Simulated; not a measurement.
# puckered SnSe monolayer: electron bands

Puckered SnSe monolayer, a = 4.510 Å and b = 4.263 Å in the plane. The plot shows bands taken from a PBE calculation by the program (a plane-wave cutoff of 420 eV and 10 × 10 × 1 k-points). Zero is the top of the valence band.

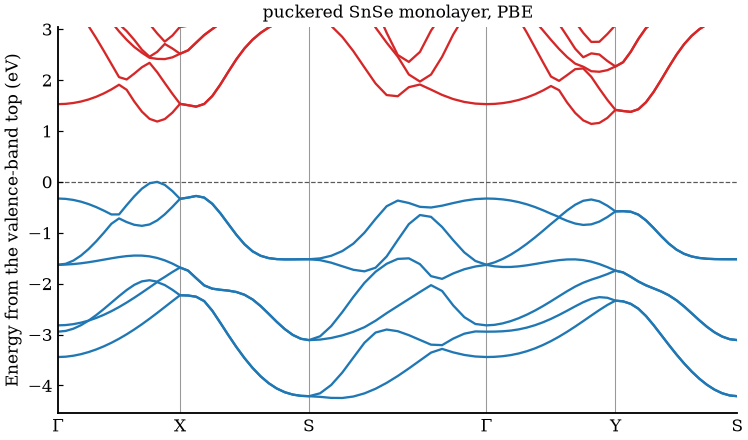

On the lines shown, the highest filled state is between X and Γ (about 19 % of the way from X), the lowest empty one between Y and Γ (about 19 % of the way from Y). That makes an indirect gap of 1.14 eV. Vertical transitions start at 1.19 eV, between X and Γ (about 19 % of the way from X). The uppermost set of filled bands, six in number, spans 4.2 eV on these lines. Gaps from PBE tend to fall short of measured ones, often by a third or more. Spin–orbit coupling is left out.

| point | highest filled (eV) | lowest empty (eV) | difference (eV) |
| --- | --- | --- | --- |
| Γ | −0.33 | 1.53 | 1.85 |
| X | −0.33 | 1.53 | 1.87 |
| S | −1.52 | 3.25 | 4.77 |
| Y | −0.58 | 1.41 | 1.99 |

Some of these levels lie outside the frame of the plot.

Cost of the run (SCF, bands and DOS, PBE-D3(BJ), SnSe, 4 atoms, k-mesh 10×10×1, cutoff 420 eV): 29 s of wall time on 4 threads of Arm Neoverse V2, shared host.
